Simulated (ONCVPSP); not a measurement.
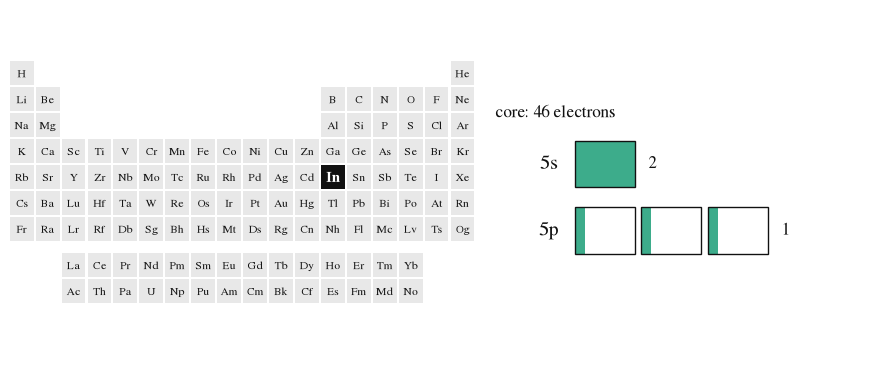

**Figure 1.** Left, the place of indium in the periodic table; right, the valence shells of the reference configuration: a box for each of the 2l + 1 orbitals, shaded by the share of the shell that is filled, with the electron count at the right.

# Pseudopotential generation, with input and output: In

System: indium (In, Z = 49), core [Kr] 4d10, reference valence 5s2 5p1, valence charge 3.
Method: ONCV potential, PBE, fully relativistic, made with ONCVPSP 4.0.1.

## Input file
```
# ATOM AND REFERENCE CONFIGURATION
# atsym  z   nc   nv     iexc    psfile
  In 49.00    9    2        4      upf
#
#   n    l    f
    1    0    2.00
    2    0    2.00
    2    1    6.00
    3    0    2.00
    3    1    6.00
    3    2   10.00
    4    0    2.00
    4    1    6.00
    4    2   10.00
    5    0    2.00
    5    1    1.00
#
# PSEUDOPOTENTIAL AND OPTIMIZATION
# lmax
    1
#
#   l,   rc,      ep,       ncon, nbas, qcut
    0    2.00    0.00    3    7    2.90
    1    2.45    0.00    3    6    3.60
#
# LOCAL POTENTIAL
# lloc, lpopt,  rc(5),   dvloc0
    4    5    1.55    0.00
#
# VANDERBILT-KLEINMAN-BYLANDER PROJECTORs
# l, nproj, debl
    0    2    2.20
    1    2    3.30
#
# MODEL CORE CHARGE
# icmod, fcfact, rcfact
    0    0.00    0.00
#
# LOG DERIVATIVE ANALYSIS
# epsh1, epsh2, depsh
   -2.00    5.00    0.02
#
# OUTPUT GRID
# rlmax, drl
    6.00    0.01
#
# TEST CONFIGURATIONS
# ncnf
    4
# nvcnf
#   n    l    f
    2
    5    0    2.00
    5    1    0.00
#
    2
    5    0    1.00
    5    1    0.00
#
    2
    5    0    2.00
    5    1    0.50
#
    2
    5    0    0.00
    5    1    3.00
#
```

Run as:
```bash
oncvpspr.x < In.dat > In.out
```

## The program's output (extracts)
```
ONCVPSP  (Optimized Norm-Conservinng Vanderbilt PSeudopotential)
relativistic version 4.0.1

#   n    l    f        energy (Ha)
    1    0    2.00    -1.0193078D+03
    2    0    2.00    -1.5257610D+02
    2    1    6.00    -1.3453133D+02    -1.4228092D+02
    3    0    2.00    -2.8954143D+01
    3    1    6.00    -2.3400809D+01    -2.4800607D+01
    3    2   10.00    -1.5770620D+01    -1.6057394D+01
    4    0    2.00    -4.3942470D+00
    4    1    6.00    -2.7939960D+00    -3.0382982D+00
    4    2   10.00    -6.7143675D-01    -7.0301751D-01
    5    0    2.00    -3.0161111D-01
    5    1    1.00    -8.9186277D-02    -1.0017406D-01

Reference configufation results
  iterations    22
  all-electron total energy (Ha)   -5.88321451D+03

Begin loop to  construct optimized pseudo wave functions
and semi-local pseudopoentials for all angular momenta

   Wellstate for l =  0  n =  7 kap= -1
     eigenvalue =   1.8984
     asymptotic potential =   2.3984
     half-point radius =  4.2548

Calculating optimized projector #   1

 for l=   0

    Fraction of norm inside rc  0.283262
    Optimizing pswf for qcut=   2.89 a_B^-1,  ecut=   4.19 Ha
    Residual kinetic energy error=  3.05D-03 Ha

    Energy error per electron        Cutoff
         Ha          eV             Ha
         0.01000     0.27211        3.23
         0.00100     0.02721        8.45
         0.00010     0.00272       31.07
         0.00001     0.00027       51.93

Calculating optimized projector #   2

 for l=   0

    Fraction of norm inside rc  0.115236
    Optimizing pswf for qcut=   2.89 a_B^-1,  ecut=   4.19 Ha
    Residual kinetic energy error=  5.34D-02 Ha

    Energy error per electron        Cutoff
         Ha          eV             Ha
         0.01000     0.27211        5.70
         0.00100     0.02721       14.87
         0.00010     0.00272       33.82
         0.00001     0.00027       62.31

   Wellstate for l =  1  n =  8 kap= -2
     eigenvalue =   3.2108
     asymptotic potential =   3.7108
     half-point radius =  4.6938

Calculating optimized projector #   1

 for l=   1

    Fraction of norm inside rc  0.194524
    Optimizing pswf for qcut=   3.61 a_B^-1,  ecut=   6.51 Ha
    Residual kinetic energy error=  3.34D-05 Ha

    Energy error per electron        Cutoff
         Ha          eV             Ha
         0.01000     0.27211        0.97
         0.00100     0.02721        3.95
         0.00010     0.00272        5.72
         0.00001     0.00027       11.48

Calculating optimized projector #   2

 for l=   1

    Fraction of norm inside rc  0.122036
    Optimizing pswf for qcut=   3.61 a_B^-1,  ecut=   6.51 Ha
    Residual kinetic energy error=  1.87D-02 Ha

    Energy error per electron        Cutoff
         Ha          eV             Ha
         0.01000     0.27211        7.09
         0.00100     0.02721       15.12
         0.00010     0.00272       25.86
         0.00001     0.00027       38.68

   Wellstate for l =  1  n =  8 kap=  1
     eigenvalue =   3.1998

Calculating optimized projector #   1

 for l=   1

    Fraction of norm inside rc  0.228334
    Optimizing pswf for qcut=   3.61 a_B^-1,  ecut=   6.51 Ha
    Residual kinetic energy error=  5.19D-05 Ha

    Energy error per electron        Cutoff
         Ha          eV             Ha
         0.01000     0.27211        1.06
         0.00100     0.02721        4.12
         0.00010     0.00272        5.98
         0.00001     0.00027       15.93

Calculating optimized projector #   2

 for l=   1

    Fraction of norm inside rc  0.127404
    Optimizing pswf for qcut=   3.61 a_B^-1,  ecut=   6.51 Ha
    Residual kinetic energy error=  2.00D-02 Ha

    Energy error per electron        Cutoff
         Ha          eV             Ha
         0.01000     0.27211        7.16
         0.00100     0.02721       19.34
         0.00010     0.00272       26.76
         0.00001     0.00027       45.82

Construct Vanderbilt / Kleinmman-Bylander projectors

B matrix Hermiticity error, ll=  0  kap= -1
   1   2   -1.2831D-04

  Orthonormal projector coefficients  7.1920E+00  1.0243E+00

B matrix Hermiticity error, ll=  1  kap= -2
   1   2    1.0018D-04

  Orthonormal projector coefficients  5.2926E+00  6.5587E-01

B matrix Hermiticity error, ll=  1  kap=  1
   1   2    1.0545D-04

  Orthonormal projector coefficients  5.3231E+00  6.9861E-01

 Orthonormal scalar projector coefficients, l =  1
  5.3001E+00  6.7114E-01  1.4941E-03  1.0379E-04

 Orthonormal spin-orbit projector coefficients, l =  1
 -1.9396E-01  1.2599E-01  2.3028E-02 -3.9209E-03

Pseudoatom total energy   -1.902844

Diagnostic tests using Vanderbilt-Kleinman-Bylander pseudopotentials
  relativistic with J = L +/- 1/2 projectors

   l  kap   rcore       rmatch      e in        delta e    norm test   slope test

   0  -1   2.0112156   2.0722805  -0.3016111   0.0000348   1.0000529   0.9987384
   0  -1   2.0112156   2.0722805   1.8983889   0.0000349   1.0002449   1.0002449

   1  -2   2.4501462   2.5245379  -0.0891863   0.0000033   1.0000273   0.9998989
   1   1   2.4501462   2.5245379  -0.1001741   0.0000075   1.0000387   0.9997609
   1  -2   2.4501462   2.5245379   3.2108137   0.0001440   1.0003507   1.0003507
   1   1   2.4501462   2.5245379   3.1904055   0.0001882   1.0002640   1.0002640

Diagnostic tests using Vanderbilt-Kleinman-Bylander pseudopotentials
  relativistic with scalar and spin-orbit non-local projectors

   l  kap   rcore       rmatch      e in        delta e    norm test   slope test

   0  -1   2.0112156   2.0722805  -0.3016111   0.0000348   1.0000529   0.9987384
   0  -1   2.0112156   2.0722805   1.8983889   0.0000349   1.0002449   1.0002449

   1  -2   2.4501462   2.5245379  -0.0891863  -0.0001129   0.9994489   1.0032433
   1   1   2.4501462   2.5245379  -0.1001741  -0.0001238   0.9995176   1.0051662
   1  -2   2.4501462   2.5245379   3.2108137  -0.0000825   1.0003878   1.0003878
   1   1   2.4501462   2.5245379   3.1904055  -0.0000790   1.0003231   1.0003231

Ghost test for J = L + 1/2

 Testing for bound ghosts
   n   l    E NL Schr. Eq   E Basis Diag.   E Cutoff

   1   0       -0.301576       -0.295709     46.04

   2   1       -0.089183       -0.077052     25.40

 Testing for highly-localized positive-energy ghosts
       l    <radius>/rc     E Basis Diag.   E Cutoff

       0        0.257905        0.510427     46.04  WARNING - GHOST(+)

       1        0.357017        3.694702     25.40  WARNING - GHOST(+)

Ghost test for J = L - 1/2

 Testing for bound ghosts
   n   l    E NL Schr. Eq   E Basis Diag.   E Cutoff

   1   0       -0.301576       -0.295709     46.04

   2   1       -0.100167       -0.090326     25.40

 Testing for highly-localized positive-energy ghosts
       l    <radius>/rc     E Basis Diag.   E Cutoff

       0        0.257905        0.510427     46.04  WARNING - GHOST(+)

       1        0.736065        3.844633     25.40  WARNING - GHOST(+)

Test configuration 0

   n   l kap    f        eae           eps        diff
   1   0  -1  2.0000-1019.30783903
   2   0  -1  2.0000 -152.57609617
   2   1  -2  4.0000 -134.53133062
   2   1   1  2.0000 -142.28092295
   3   0  -1  2.0000  -28.95414267
   3   1  -2  4.0000  -23.40080942
   3   1   1  2.0000  -24.80060664
   3   2  -3  6.0000  -15.77061995
   3   2   2  4.0000  -16.05739368
   4   0  -1  2.0000   -4.39424700
   4   1  -2  4.0000   -2.79399596
   4   1   1  2.0000   -3.03829817
   4   2  -3  6.0000   -0.67143675
   4   2   2  4.0000   -0.70301751
   5   0  -1  2.0000   -0.30161111   -0.30157635    3.48E-05
   5   1  -2  0.6667   -0.08918628   -0.08918293    3.35E-06
   5   1   1  0.3333   -0.10017406   -0.10016659    7.47E-06

    Total energies and differences
      AE_ref= -5.88321451E+03  AE_tst= -5.88321451E+03  dif=  0.00E+00
      PS_ref= -1.90284372E+00  PS_tst= -1.90284372E+00  dif= -2.66E-15
      PSP excitation error=  2.66E-15

Test configuration 1

   n   l kap    f        eae           eps        diff
   1   0  -1  2.0000-1019.58392729
   2   0  -1  2.0000 -152.85071147
   2   1  -2  4.0000 -134.80609817
   2   1   1  2.0000 -142.55574566
   3   0  -1  2.0000  -29.22855440
   3   1  -2  4.0000  -23.67522972
   3   1   1  2.0000  -25.07503402
   3   2  -3  6.0000  -16.04497119
   3   2   2  4.0000  -16.33174624
   4   0  -1  2.0000   -4.66870232
   4   1  -2  4.0000   -3.06863485
   4   1   1  2.0000   -3.31287908
   4   2  -3  6.0000   -0.94531589
   4   2   2  4.0000   -0.97699404
   5   0  -1  2.0000   -0.54841663   -0.54797326    4.43E-04
   5   1  -2  0.0000   -0.30505777   -0.30505777    0.00E+00
   5   1   1  0.0000   -0.32069046   -0.32069046    0.00E+00

    Total energies and differences
      AE_ref= -5.88321451E+03  AE_tst= -5.88301701E+03  dif=  1.97E-01
      PS_ref= -1.90284372E+00  PS_tst= -1.70613900E+00  dif=  1.97E-01
      PSP excitation error=  7.93E-04

Test configuration 2

   n   l kap    f        eae           eps        diff
   1   0  -1  2.0000-1019.97775401
   2   0  -1  2.0000 -153.23951466
   2   1  -2  4.0000 -135.19514113
   2   1   1  2.0000 -142.94492525
   3   0  -1  2.0000  -29.61768225
   3   1  -2  4.0000  -24.06434366
   3   1   1  2.0000  -25.46416598
   3   2  -3  6.0000  -16.43382250
   3   2   2  4.0000  -16.72059481
   4   0  -1  2.0000   -5.05795775
   4   1  -2  4.0000   -3.45782033
   4   1   1  2.0000   -3.70208889
   4   2  -3  6.0000   -1.32932420
   4   2   2  4.0000   -1.36140936
   5   0  -1  1.0000   -0.86976746   -0.86064270    9.12E-03
   5   1  -2  0.0000   -0.58929402   -0.58929402    0.00E+00
   5   1   1  0.0000   -0.61057812   -0.61057812    0.00E+00

    Total energies and differences
      AE_ref= -5.88321451E+03  AE_tst= -5.88231012E+03  dif=  9.04E-01
      PS_ref= -1.90284372E+00  PS_tst= -1.00242350E+00  dif=  9.00E-01
      PSP excitation error=  3.97E-03

Test configuration 3

   n   l kap    f        eae           eps        diff
   1   0  -1  2.0000-1019.43672274
   2   0  -1  2.0000 -152.70446530
   2   1  -2  4.0000 -134.65975637
   2   1   1  2.0000 -142.40936856
   3   0  -1  2.0000  -29.08243772
   3   1  -2  4.0000  -23.52910817
   3   1   1  2.0000  -24.92890742
   3   2  -3  6.0000  -15.89889349
   3   2   2  4.0000  -16.18566760
   4   0  -1  2.0000   -4.52258854
   4   1  -2  4.0000   -2.92242264
   4   1   1  2.0000   -3.16669753
   4   2  -3  6.0000   -0.79965550
   4   2   2  4.0000   -0.83126986
   5   0  -1  2.0000   -0.41861308   -0.41861553   -2.44E-06
   5   1  -2  0.3333   -0.19105949   -0.19038767    6.72E-04
   5   1   1  0.1667   -0.20432174   -0.20371767    6.04E-04

    Total energies and differences
      AE_ref= -5.88321451E+03  AE_tst= -5.88314302E+03  dif=  7.15E-02
      PS_ref= -1.90284372E+00  PS_tst= -1.83149634E+00  dif=  7.13E-02
      PSP excitation error=  1.40E-04

Test configuration 4

   n   l kap    f        eae           eps        diff
   1   0  -1  2.0000-1019.42616500
   2   0  -1  2.0000 -152.69099048
   2   1  -2  4.0000 -134.64615248
   2   1   1  2.0000 -142.39579274
   3   0  -1  2.0000  -29.07054162
   3   1  -2  4.0000  -23.51716992
   3   1   1  2.0000  -24.91695203
   3   2  -3  6.0000  -15.88671639
   3   2   2  4.0000  -16.17347487
   4   0  -1  2.0000   -4.51214216
   4   1  -2  4.0000   -2.91177863
   4   1   1  2.0000   -3.15610411
   4   2  -3  6.0000   -0.78424150
   4   2   2  4.0000   -0.81618815
   5   0  -1  0.0000   -0.36943708   -0.36943708    0.00E+00
   5   1  -2  2.0000   -0.13656180   -0.13710196   -5.40E-04
   5   1   1  1.0000   -0.15034258   -0.15040557   -6.30E-05

    Total energies and differences
      AE_ref= -5.88321451E+03  AE_tst= -5.88277641E+03  dif=  4.38E-01
      PS_ref= -1.90284372E+00  PS_tst= -1.46864167E+00  dif=  4.34E-01
      PSP excitation error=  3.90E-03
```

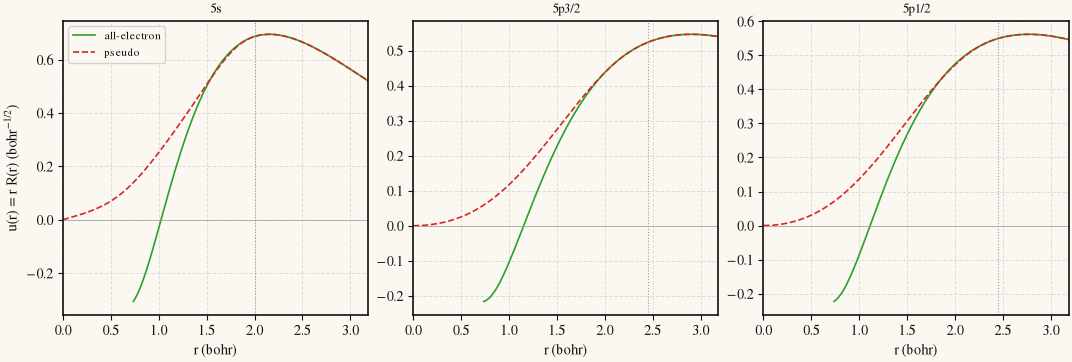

**Figure 2.** Pseudo-waves (dashed) against the all-electron radial functions (solid). Dotted lines mark the matching radii. The innermost oscillations of some all-electron curves aren't drawn. Pseudo-waves: 5s has no node; 5p3/2 has no node; 5p1/2 has no node.

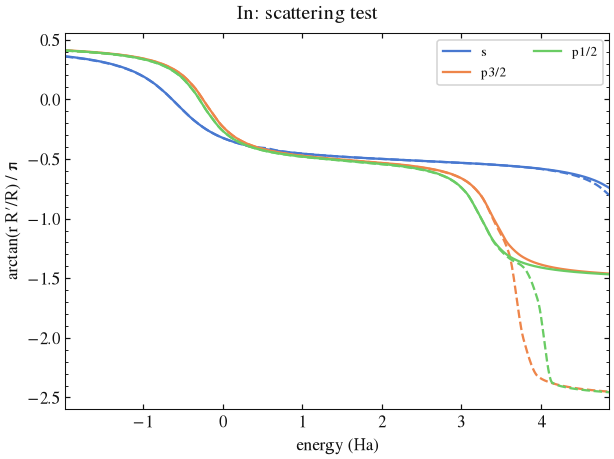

**Figure 3.** Unwrapped phase arctan(r R′/R) in units of π against energy, all-electron (solid) and pseudo (dashed); the pseudo phase is matched to the all-electron one at the reference energy. Here R(r) is the radial function. A near-vertical step is a level narrower than the spacing of the points behind the curves. Not drawn: d5/2: not judged; d3/2: not judged; f7/2: not judged; f5/2: not judged.

- Ghost states: Going away from the reference energies, the phases part by more than π/2 in: p3/2 at about 3.7 Ha (above its reference energy, pseudo phase lower, at the flagged ghost); p1/2 at about 4.0 Ha (above its reference energy, pseudo phase lower, at the flagged ghost). Such a step is either a state that only one of the two atoms has or an ordinary level shifted in energy. The separate test gives: no bound ghost flagged; GHOST(+) flagged for s at 13.9 eV, p3/2 at 100.5 eV, p1/2 at 104.6 eV.
- Range over which the phases agree within 0.05 rad: s: up to about 0.5 Ha; p3/2: up to about 3.4 Ha; p1/2: up to about 3.6 Ha.

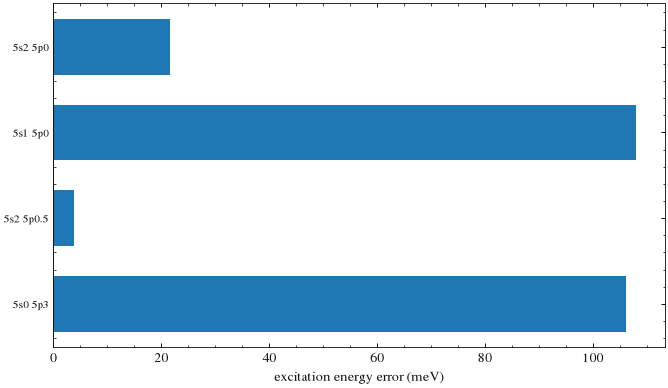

**Figure 4.** Errors, all-electron minus pseudo, of the energies of valence configurations relative to the unpolarised reference 5s2 5p1.

- Worst configuration: 5s1 5p0 (charge +2): the error is +108 meV on an all-electron energy of +24.61 eV relative to the reference, or 0.44 %.
- Configurations within 10 meV and within 50 meV: 1 and 2 of 4.

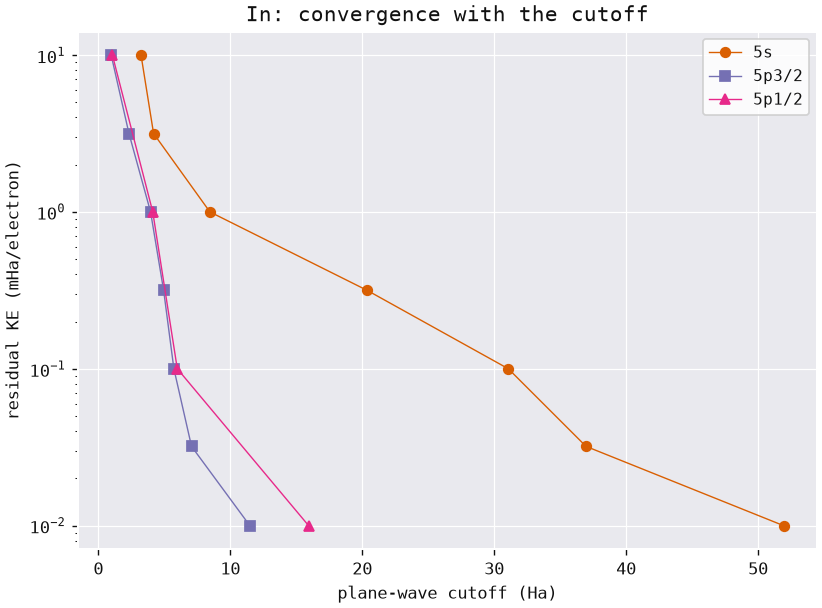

**Figure 5.** Residual kinetic energy of the pseudo-waves (the first of each channel, and further valence shells) beyond the plane-wave cutoff, as the generator prints it.

- Cutoffs for the occupied states: 8.4 Ha for 1 mHa and 31 Ha for 0.1 mHa per electron. The first is set by 5s.
- Hardest wave at 1 mHa per electron: 5s, with rc = 2.00 bohr and qcut = 2.9 1/bohr. The optimisation minimises, but can't always remove, the kinetic energy above qcut²/2 = 4.2 Ha, and a larger rc would as a rule soften the wave at some cost in transferability.
- Cutoffs for 1 mHa per electron: 5s: 8.5 Ha; 5p1/2: 4.1 Ha; 5p3/2: 4.0 Ha.

## Summary

- outcome: generated
- cutoffs needed: 8.4 Ha and 31 Ha (the cutoffs at which the residual kinetic energy of the hardest occupied pseudo-wave falls to 1 and 0.1 mHa per electron)
- ghost test: no bound ghost flagged; GHOST(+) flagged for s at 13.9 eV, p3/2 at 100.5 eV, p1/2 at 104.6 eV
- largest excitation error: +108 meV (all-electron minus pseudo) for 5s1 5p0, out of 4 test configurations
- range over which the phases arctan(r R′/R) at the test radius agree within 0.05 rad (a looser test near the poles than one of phase shifts): s: up to about 0.5 Ha; p3/2: up to about 3.4 Ha; p1/2: up to about 3.6 Ha; d5/2: not judged, local potential alone; d3/2: not judged, local potential alone; f7/2: not judged, local potential alone; f5/2: not judged, local potential alone
- hardware: 1 CPU thread, shared host
- wall time: 5.2 s
